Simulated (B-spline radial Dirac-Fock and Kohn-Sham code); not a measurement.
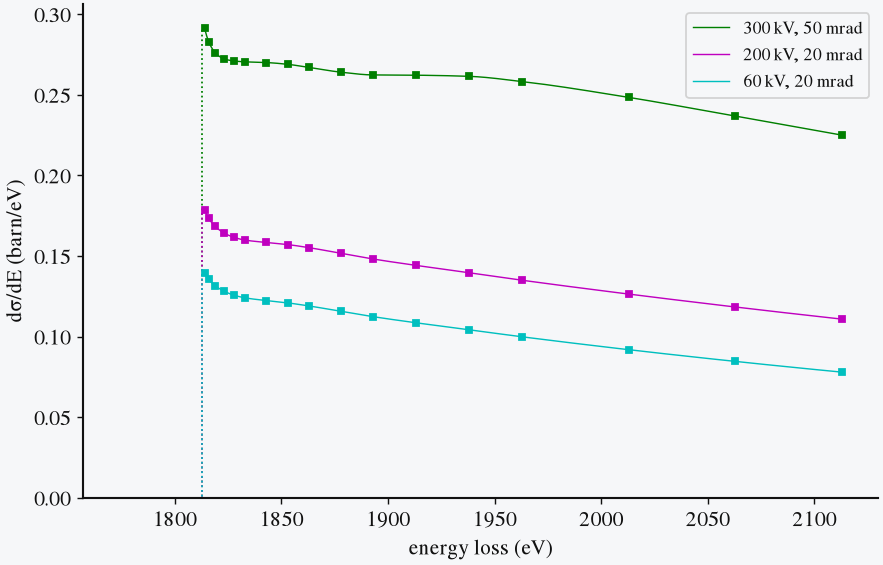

Energy-differential cross section of an inner-shell edge in electron energy loss, for the beam voltage and collection angle in the key. System: the californium atom, N1 (4s) edge at 1813.0 eV. Method: the first Born approximation on oscillator strengths in a Dirac–Hartree–Slater potential with a Latter tail, continuum alone (no white lines or fine structure) (computed with a B-spline radial code).

> What shape has the edge at 300 kV, 50 mrad?

A saw-tooth edge that is largest at threshold.

> What partial cross section goes with a 100 eV window at 300 kV, 50 mrad?

26.8 barn.
